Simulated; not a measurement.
Molecular dynamics of BH5O2F2 (part 1 of 3)

The run: molecular dynamics of BH5O2F2. Method and program: RKS PBE0-D4/cc-pVDZ.

It belongs to a series of runs on one base structure; here: dynamics from the highest image of the converged band. Figures and captions count atoms from 1; the log counts them from 0 in places.

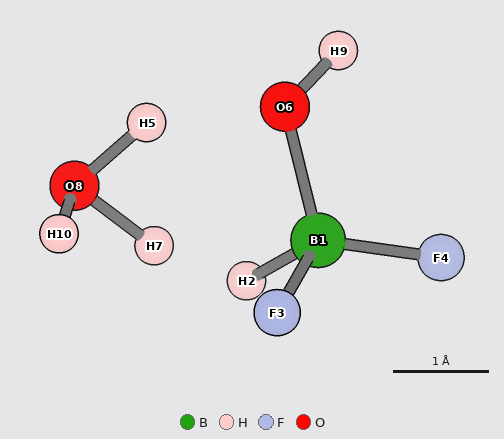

The starting structure (ball-and-stick view, seen on its broad side; atoms are numbered from 1 in the order of the input).

### The input
```yaml
crystal:
  periodic: [false, false, false]
  atoms:
    - { symbol: B, position_ang: [-0.508749, -0.012184, -0.824148] }
    - { symbol: H, position_ang: [-0.530815, -1.163005, -0.09324] }
    - { symbol: F, position_ang: [0.676548, -0.070114, -1.538641] }
    - { symbol: F, position_ang: [-1.665961, -0.037536, -1.550521] }
    - { symbol: H, position_ang: [0.548692, 0.473762, 1.032606] }
    - { symbol: O, position_ang: [-0.426844, 1.112351, 0.121605] }
    - { symbol: H, position_ang: [0.297903, -0.954171, 0.58224] }
    - { symbol: O, position_ang: [1.077758, -0.406441, 1.246746] }
    - { symbol: H, position_ang: [-1.308364, 1.408232, 0.378073] }
    - { symbol: H, position_ang: [1.839832, -0.350993, 0.645279] }
basis:
  gaussian: { orbitals: cc-pVDZ }
hamiltonian:
  xc: pbe0
  dispersion: d4
md:
  timestep: 0.5
  n_steps: 200
  ensemble: nve
  temperature: 300.0
  initial_velocities: maxwell_boltzmann
  seed: 7694
```

Run as:
```bash
dft run input.yaml --threads 2 --pin off --max-ram 3072MiB --backend cpu --events-out ev --progress --plain --runs-dir out
```

### Output
```
Engine: dft, x86_64-unknown-linux-gnu
Functional definition: PBE0
  parameter a = 0.25
  parameter kappa = 0.804
  parameter beta = 0.06672455060314922
  exchange = (1 - a)*pbe_x(kappa = kappa, mu = beta*pi^2/3) + a*exact_x
  correlation = pbe_c(beta = beta)
976 factors; integrals over basis functions are off by at most 4.1e-4 eV
mean field evaluation 1: about -10273.2969 eV, gradient 5.8e1 eV
mean field evaluation 2: about -10270.0339 eV, gradient 7.3e1 eV
mean field evaluation 4: about -10278.4981 eV, gradient 1.4e0 eV
mean field evaluation 8: about -10278.5517 eV, gradient 9.2e-2 eV
mean field -10278.55171435 eV, -377.7298084498 hartree, gradient 3.4e-5 eV, S^2 0.000000; 0 other end points of the search recorded, 0 dependent functions left out
the calculation of the forces begins
reference -10278.55173576 eV, -377.7298092365 hartree; 22, 22 occupied and 73, 73 virtual orbitals, 976 factors
md step     0: t =     0.00 fs  T =   300.0 K  F+E_penalty+E_count = -10278.66207705 eV  E_kin = 0.310224 eV  conserved = -10278.35185305 eV  (25 SCF iters)
these checks for a lower state are left out or cut short: starts, cluster_reference, orbital_swaps, neighbouring_geometries, increment
976 factors; integrals over basis functions are off by at most 4.0e-4 eV
mean field evaluation 16: about -10278.4908 eV, gradient 1.2e0 eV
mean field -10278.54614643 eV, -377.7296038327 hartree, gradient 1.0e-5 eV, S^2 0.000000; 0 other end points of the search recorded, 0 dependent functions left out
the calculation of the forces begins
reference -10278.54616784 eV, -377.7296046191 hartree; 22, 22 occupied and 73, 73 virtual orbitals, 976 factors
md step     1: t =     0.50 fs  T =   294.7 K  F+E_penalty+E_count = -10278.65651736 eV  E_kin = 0.304737 eV  conserved = -10278.35178077 eV  (29 SCF iters, 3 dispersion substeps)
[... from here on the SCF iterations and repeated set-up lines of each step are left out, up to the last step ...]
md step     2: t =     1.00 fs  T =   280.1 K  F+E_penalty+E_count = -10278.64123178 eV  E_kin = 0.289695 eV  conserved = -10278.35153634 eV  (30 SCF iters, 3 dispersion substeps)
md step     3: t =     1.50 fs  T =   260.0 K  F+E_penalty+E_count = -10278.62008712 eV  E_kin = 0.268878 eV  conserved = -10278.35120915 eV  (30 SCF iters, 3 dispersion substeps)
md step     4: t =     2.00 fs  T =   239.1 K  F+E_penalty+E_count = -10278.59817910 eV  E_kin = 0.247243 eV  conserved = -10278.35093655 eV  (30 SCF iters, 3 dispersion substeps)
md step     5: t =     2.50 fs  T =   221.4 K  F+E_penalty+E_count = -10278.57974160 eV  E_kin = 0.228916 eV  conserved = -10278.35082518 eV  (30 SCF iters, 3 dispersion substeps)
md step     6: t =     3.00 fs  T =   208.5 K  F+E_penalty+E_count = -10278.56653837 eV  E_kin = 0.215652 eV  conserved = -10278.35088686 eV  (30 SCF iters, 3 dispersion substeps)
md step     7: t =     3.50 fs  T =   199.8 K  F+E_penalty+E_count = -10278.55767208 eV  E_kin = 0.206630 eV  conserved = -10278.35104227 eV  (31 SCF iters, 3 dispersion substeps)
md step     8: t =     4.00 fs  T =   193.0 K  F+E_penalty+E_count = -10278.55076216 eV  E_kin = 0.199579 eV  conserved = -10278.35118287 eV  (31 SCF iters, 3 dispersion substeps)
md step     9: t =     4.50 fs  T =   186.0 K  F+E_penalty+E_count = -10278.54358968 eV  E_kin = 0.192355 eV  conserved = -10278.35123436 eV  (31 SCF iters, 3 dispersion substeps)
md step    10: t =     5.00 fs  T =   178.0 K  F+E_penalty+E_count = -10278.53524964 eV  E_kin = 0.184066 eV  conserved = -10278.35118369 eV  (31 SCF iters, 3 dispersion substeps)
md step    11: t =     5.50 fs  T =   169.5 K  F+E_penalty+E_count = -10278.52638488 eV  E_kin = 0.175318 eV  conserved = -10278.35106695 eV  (31 SCF iters, 3 dispersion substeps)
md step    12: t =     6.00 fs  T =   162.2 K  F+E_penalty+E_count = -10278.51865198 eV  E_kin = 0.167710 eV  conserved = -10278.35094212 eV  (31 SCF iters, 3 dispersion substeps)
md step    13: t =     6.50 fs  T =   157.6 K  F+E_penalty+E_count = -10278.51383781 eV  E_kin = 0.162976 eV  conserved = -10278.35086190 eV  (31 SCF iters, 3 dispersion substeps)
md step    14: t =     7.00 fs  T =   156.8 K  F+E_penalty+E_count = -10278.51304616 eV  E_kin = 0.162190 eV  conserved = -10278.35085628 eV  (31 SCF iters, 3 dispersion substeps)
md step    15: t =     7.50 fs  T =   159.9 K  F+E_penalty+E_count = -10278.51624064 eV  E_kin = 0.165317 eV  conserved = -10278.35092381 eV  (31 SCF iters, 3 dispersion substeps)
md step    16: t =     8.00 fs  T =   165.6 K  F+E_penalty+E_count = -10278.52228290 eV  E_kin = 0.171251 eV  conserved = -10278.35103221 eV  (26 SCF iters, 3 dispersion substeps)
md step    17: t =     8.50 fs  T =   172.4 K  F+E_penalty+E_count = -10278.52945506 eV  E_kin = 0.178327 eV  conserved = -10278.35112835 eV  (30 SCF iters, 3 dispersion substeps)
md step    18: t =     9.00 fs  T =   179.0 K  F+E_penalty+E_count = -10278.53628764 eV  E_kin = 0.185125 eV  conserved = -10278.35116292 eV  (30 SCF iters, 3 dispersion substeps)
md step    19: t =     9.50 fs  T =   184.9 K  F+E_penalty+E_count = -10278.54231140 eV  E_kin = 0.191190 eV  conserved = -10278.35112170 eV  (30 SCF iters, 3 dispersion substeps)
md step    20: t =    10.00 fs  T =   190.7 K  F+E_penalty+E_count = -10278.54824609 eV  E_kin = 0.197197 eV  conserved = -10278.35104947 eV  (30 SCF iters, 3 dispersion substeps)
md step    21: t =    10.50 fs  T =   197.5 K  F+E_penalty+E_count = -10278.55531076 eV  E_kin = 0.204277 eV  conserved = -10278.35103334 eV  (30 SCF iters, 3 dispersion substeps)
md step    22: t =    11.00 fs  T =   205.8 K  F+E_penalty+E_count = -10278.56392247 eV  E_kin = 0.212779 eV  conserved = -10278.35114385 eV  (30 SCF iters, 3 dispersion substeps)
md step    23: t =    11.50 fs  T =   214.0 K  F+E_penalty+E_count = -10278.57267597 eV  E_kin = 0.221307 eV  conserved = -10278.35136898 eV  (30 SCF iters, 3 dispersion substeps)
md step    24: t =    12.00 fs  T =   219.5 K  F+E_penalty+E_count = -10278.57855281 eV  E_kin = 0.226950 eV  conserved = -10278.35160307 eV  (30 SCF iters, 3 dispersion substeps)
md step    25: t =    12.50 fs  T =   219.3 K  F+E_penalty+E_count = -10278.57851649 eV  E_kin = 0.226815 eV  conserved = -10278.35170179 eV  (30 SCF iters, 3 dispersion substeps)
md step    26: t =    13.00 fs  T =   212.8 K  F+E_penalty+E_count = -10278.57164207 eV  E_kin = 0.220071 eV  conserved = -10278.35157151 eV  (30 SCF iters, 3 dispersion substeps)
md step    27: t =    13.50 fs  T =   202.3 K  F+E_penalty+E_count = -10278.56045325 eV  E_kin = 0.209217 eV  conserved = -10278.35123662 eV  (30 SCF iters, 3 dispersion substeps)
md step    28: t =    14.00 fs  T =   193.0 K  F+E_penalty+E_count = -10278.55046322 eV  E_kin = 0.199614 eV  conserved = -10278.35084942 eV  (30 SCF iters, 3 dispersion substeps)
md step    29: t =    14.50 fs  T =   190.7 K  F+E_penalty+E_count = -10278.54782132 eV  E_kin = 0.197202 eV  conserved = -10278.35061926 eV  (30 SCF iters, 3 dispersion substeps)
md step    30: t =    15.00 fs  T =   198.7 K  F+E_penalty+E_count = -10278.55617279 eV  E_kin = 0.205490 eV  conserved = -10278.35068318 eV  (30 SCF iters, 3 dispersion substeps)
md step    31: t =    15.50 fs  T =   216.3 K  F+E_penalty+E_count = -10278.57463917 eV  E_kin = 0.223628 eV  conserved = -10278.35101073 eV  (30 SCF iters, 3 dispersion substeps)
md step    32: t =    16.00 fs  T =   238.7 K  F+E_penalty+E_count = -10278.59829027 eV  E_kin = 0.246862 eV  conserved = -10278.35142791 eV  (30 SCF iters, 3 dispersion substeps)
md step    33: t =    16.50 fs  T =   260.2 K  F+E_penalty+E_count = -10278.62076960 eV  E_kin = 0.269036 eV  conserved = -10278.35173405 eV  (30 SCF iters, 3 dispersion substeps)
md step    34: t =    17.00 fs  T =   276.2 K  F+E_penalty+E_count = -10278.63738317 eV  E_kin = 0.285575 eV  conserved = -10278.35180860 eV  (26 SCF iters, 3 dispersion substeps)
md step    35: t =    17.50 fs  T =   285.7 K  F+E_penalty+E_count = -10278.64704397 eV  E_kin = 0.295397 eV  conserved = -10278.35164696 eV  (30 SCF iters, 3 dispersion substeps)
md step    36: t =    18.00 fs  T =   291.2 K  F+E_penalty+E_count = -10278.65243283 eV  E_kin = 0.301085 eV  conserved = -10278.35134812 eV  (30 SCF iters, 3 dispersion substeps)
md step    37: t =    18.50 fs  T =   297.3 K  F+E_penalty+E_count = -10278.65851660 eV  E_kin = 0.307437 eV  conserved = -10278.35107978 eV  (30 SCF iters, 3 dispersion substeps)
md step    38: t =    19.00 fs  T =   308.4 K  F+E_penalty+E_count = -10278.66997588 eV  E_kin = 0.318959 eV  conserved = -10278.35101656 eV  (30 SCF iters, 3 dispersion substeps)
md step    39: t =    19.50 fs  T =   326.2 K  F+E_penalty+E_count = -10278.68852903 eV  E_kin = 0.337280 eV  conserved = -10278.35124889 eV  (30 SCF iters, 3 dispersion substeps)
md step    40: t =    20.00 fs  T =   348.0 K  F+E_penalty+E_count = -10278.71157083 eV  E_kin = 0.359872 eV  conserved = -10278.35169870 eV  (30 SCF iters, 3 dispersion substeps)
md step    41: t =    20.50 fs  T =   368.6 K  F+E_penalty+E_count = -10278.73331070 eV  E_kin = 0.381177 eV  conserved = -10278.35213330 eV  (30 SCF iters, 3 dispersion substeps)
md step    42: t =    21.00 fs  T =   382.8 K  F+E_penalty+E_count = -10278.74814281 eV  E_kin = 0.395830 eV  conserved = -10278.35231247 eV  (30 SCF iters, 3 dispersion substeps)
md step    43: t =    21.50 fs  T =   388.7 K  F+E_penalty+E_count = -10278.75408306 eV  E_kin = 0.401905 eV  conserved = -10278.35217852 eV  (30 SCF iters, 3 dispersion substeps)
md step    44: t =    22.00 fs  T =   388.4 K  F+E_penalty+E_count = -10278.75358219 eV  E_kin = 0.401680 eV  conserved = -10278.35190180 eV  (30 SCF iters, 3 dispersion substeps)
md step    45: t =    22.50 fs  T =   386.3 K  F+E_penalty+E_count = -10278.75116457 eV  E_kin = 0.399481 eV  conserved = -10278.35168361 eV  (30 SCF iters, 3 dispersion substeps)
md step    46: t =    23.00 fs  T =   385.9 K  F+E_penalty+E_count = -10278.75060166 eV  E_kin = 0.399056 eV  conserved = -10278.35154538 eV  (30 SCF iters, 3 dispersion substeps)
md step    47: t =    23.50 fs  T =   389.7 K  F+E_penalty+E_count = -10278.75438767 eV  E_kin = 0.402968 eV  conserved = -10278.35141965 eV  (30 SCF iters, 3 dispersion substeps)
md step    48: t =    24.00 fs  T =   399.3 K  F+E_penalty+E_count = -10278.76433157 eV  E_kin = 0.412944 eV  conserved = -10278.35138798 eV  (30 SCF iters, 3 dispersion substeps)
md step    49: t =    24.50 fs  T =   414.6 K  F+E_penalty+E_count = -10278.78031366 eV  E_kin = 0.428697 eV  conserved = -10278.35161678 eV  (30 SCF iters, 3 dispersion substeps)
md step    50: t =    25.00 fs  T =   431.4 K  F+E_penalty+E_count = -10278.79816017 eV  E_kin = 0.446096 eV  conserved = -10278.35206374 eV  (30 SCF iters, 3 dispersion substeps)
md step    51: t =    25.50 fs  T =   443.0 K  F+E_penalty+E_count = -10278.81050048 eV  E_kin = 0.458065 eV  conserved = -10278.35243532 eV  (30 SCF iters, 3 dispersion substeps)
md step    52: t =    26.00 fs  T =   443.6 K  F+E_penalty+E_count = -10278.81114739 eV  E_kin = 0.458692 eV  conserved = -10278.35245524 eV  (26 SCF iters, 3 dispersion substeps)
md step    53: t =    26.50 fs  T =   432.5 K  F+E_penalty+E_count = -10278.79929270 eV  E_kin = 0.447216 eV  conserved = -10278.35207622 eV  (30 SCF iters, 3 dispersion substeps)
md step    54: t =    27.00 fs  T =   414.8 K  F+E_penalty+E_count = -10278.78037374 eV  E_kin = 0.428911 eV  conserved = -10278.35146313 eV  (30 SCF iters, 3 dispersion substeps)
md step    55: t =    27.50 fs  T =   399.2 K  F+E_penalty+E_count = -10278.76365201 eV  E_kin = 0.412787 eV  conserved = -10278.35086469 eV  (30 SCF iters, 3 dispersion substeps)
md step    56: t =    28.00 fs  T =   394.4 K  F+E_penalty+E_count = -10278.75835683 eV  E_kin = 0.407859 eV  conserved = -10278.35049758 eV  (30 SCF iters, 3 dispersion substeps)
md step    57: t =    28.50 fs  T =   405.9 K  F+E_penalty+E_count = -10278.77023606 eV  E_kin = 0.419758 eV  conserved = -10278.35047785 eV  (30 SCF iters, 3 dispersion substeps)
md step    58: t =    29.00 fs  T =   434.0 K  F+E_penalty+E_count = -10278.79965015 eV  E_kin = 0.448842 eV  conserved = -10278.35080796 eV  (30 SCF iters, 3 dispersion substeps)
md step    59: t =    29.50 fs  T =   473.9 K  F+E_penalty+E_count = -10278.84145893 eV  E_kin = 0.490044 eV  conserved = -10278.35141510 eV  (30 SCF iters, 3 dispersion substeps)
md step    60: t =    30.00 fs  T =   516.4 K  F+E_penalty+E_count = -10278.88618732 eV  E_kin = 0.533994 eV  conserved = -10278.35219283 eV  (30 SCF iters, 3 dispersion substeps)
md step    61: t =    30.50 fs  T =   550.1 K  F+E_penalty+E_count = -10278.92187292 eV  E_kin = 0.568881 eV  conserved = -10278.35299218 eV  (30 SCF iters, 3 dispersion substeps)
md step    62: t =    31.00 fs  T =   563.9 K  F+E_penalty+E_count = -10278.93667842 eV  E_kin = 0.583114 eV  conserved = -10278.35356420 eV  (30 SCF iters, 3 dispersion substeps)
md step    63: t =    31.50 fs  T =   550.6 K  F+E_penalty+E_count = -10278.92295868 eV  E_kin = 0.569411 eV  conserved = -10278.35354772 eV  (30 SCF iters, 3 dispersion substeps)
md step    64: t =    32.00 fs  T =   512.5 K  F+E_penalty+E_count = -10278.88265998 eV  E_kin = 0.530005 eV  conserved = -10278.35265465 eV  (30 SCF iters, 3 dispersion substeps)
md step    65: t =    32.50 fs  T =   464.1 K  F+E_penalty+E_count = -10278.83103868 eV  E_kin = 0.479966 eV  conserved = -10278.35107296 eV  (29 SCF iters, 3 dispersion substeps)
md step    66: t =    33.00 fs  T =   428.7 K  F+E_penalty+E_count = -10278.79298792 eV  E_kin = 0.443300 eV  conserved = -10278.34968795 eV  (30 SCF iters, 3 dispersion substeps)
md step    67: t =    33.50 fs  T =   425.5 K  F+E_penalty+E_count = -10278.78953965 eV  E_kin = 0.440002 eV  conserved = -10278.34953776 eV  (30 SCF iters, 3 dispersion substeps)
md step    68: t =    34.00 fs  T =   456.5 K  F+E_penalty+E_count = -10278.82286141 eV  E_kin = 0.472067 eV  conserved = -10278.35079436 eV  (30 SCF iters, 3 dispersion substeps)
md step    69: t =    34.50 fs  T =   504.2 K  F+E_penalty+E_count = -10278.87393193 eV  E_kin = 0.521405 eV  conserved = -10278.35252731 eV  (30 SCF iters, 3 dispersion substeps)
md step    70: t =    35.00 fs  T =   543.9 K  F+E_penalty+E_count = -10278.91604182 eV  E_kin = 0.562437 eV  conserved = -10278.35360527 eV  (26 SCF iters, 3 dispersion substeps)
md step    71: t =    35.50 fs  T =   559.0 K  F+E_penalty+E_count = -10278.93161267 eV  E_kin = 0.578022 eV  conserved = -10278.35359034 eV  (30 SCF iters, 3 dispersion substeps)
md step    72: t =    36.00 fs  T =   547.9 K  F+E_penalty+E_count = -10278.91934449 eV  E_kin = 0.566545 eV  conserved = -10278.35279990 eV  (30 SCF iters, 3 dispersion substeps)
md step    73: t =    36.50 fs  T =   520.5 K  F+E_penalty+E_count = -10278.89010248 eV  E_kin = 0.538270 eV  conserved = -10278.35183260 eV  (30 SCF iters, 3 dispersion substeps)
md step    74: t =    37.00 fs  T =   490.3 K  F+E_penalty+E_count = -10278.85811557 eV  E_kin = 0.506987 eV  conserved = -10278.35112878 eV  (30 SCF iters, 3 dispersion substeps)
md step    75: t =    37.50 fs  T =   467.4 K  F+E_penalty+E_count = -10278.83411670 eV  E_kin = 0.483298 eV  conserved = -10278.35081867 eV  (31 SCF iters, 3 dispersion substeps)
md step    76: t =    38.00 fs  T =   456.6 K  F+E_penalty+E_count = -10278.82298935 eV  E_kin = 0.472169 eV  conserved = -10278.35082047 eV  (31 SCF iters, 3 dispersion substeps)
md step    77: t =    38.50 fs  T =   458.1 K  F+E_penalty+E_count = -10278.82471890 eV  E_kin = 0.473707 eV  conserved = -10278.35101195 eV  (31 SCF iters, 3 dispersion substeps)
md step    78: t =    39.00 fs  T =   468.9 K  F+E_penalty+E_count = -10278.83620821 eV  E_kin = 0.484892 eV  conserved = -10278.35131635 eV  (30 SCF iters, 3 dispersion substeps)
md step    79: t =    39.50 fs  T =   484.4 K  F+E_penalty+E_count = -10278.85261514 eV  E_kin = 0.500939 eV  conserved = -10278.35167575 eV  (30 SCF iters, 3 dispersion substeps)
md step    80: t =    40.00 fs  T =   499.5 K  F+E_penalty+E_count = -10278.86847241 eV  E_kin = 0.516483 eV  conserved = -10278.35198894 eV  (30 SCF iters, 3 dispersion substeps)
md step    81: t =    40.50 fs  T =   509.9 K  F+E_penalty+E_count = -10278.87936034 eV  E_kin = 0.527241 eV  conserved = -10278.35211963 eV  (30 SCF iters, 3 dispersion substeps)
md step    82: t =    41.00 fs  T =   514.3 K  F+E_penalty+E_count = -10278.88388430 eV  E_kin = 0.531859 eV  conserved = -10278.35202531 eV  (30 SCF iters, 3 dispersion substeps)
md step    83: t =    41.50 fs  T =   514.6 K  F+E_penalty+E_count = -10278.88406903 eV  E_kin = 0.532172 eV  conserved = -10278.35189672 eV  (30 SCF iters, 3 dispersion substeps)
md step    84: t =    42.00 fs  T =   512.9 K  F+E_penalty+E_count = -10278.88240562 eV  E_kin = 0.530367 eV  conserved = -10278.35203888 eV  (30 SCF iters, 3 dispersion substeps)
md step    85: t =    42.50 fs  T =   507.8 K  F+E_penalty+E_count = -10278.87755695 eV  E_kin = 0.525104 eV  conserved = -10278.35245257 eV  (30 SCF iters, 3 dispersion substeps)
md step    86: t =    43.00 fs  T =   495.0 K  F+E_penalty+E_count = -10278.86451505 eV  E_kin = 0.511853 eV  conserved = -10278.35266165 eV  (29 SCF iters, 3 dispersion substeps)
md step    87: t =    43.50 fs  T =   472.9 K  F+E_penalty+E_count = -10278.84123350 eV  E_kin = 0.488999 eV  conserved = -10278.35223423 eV  (30 SCF iters, 3 dispersion substeps)
```

Run time: the PBE0-D4/cc-pVDZ dynamics run behind this (10 atoms in its input) needed 5.8 min on 2 threads of AMD EPYC 7B13 (Zen 3), with a peak memory of 0.22 GiB. The host was shared with other jobs. The program was a development build.
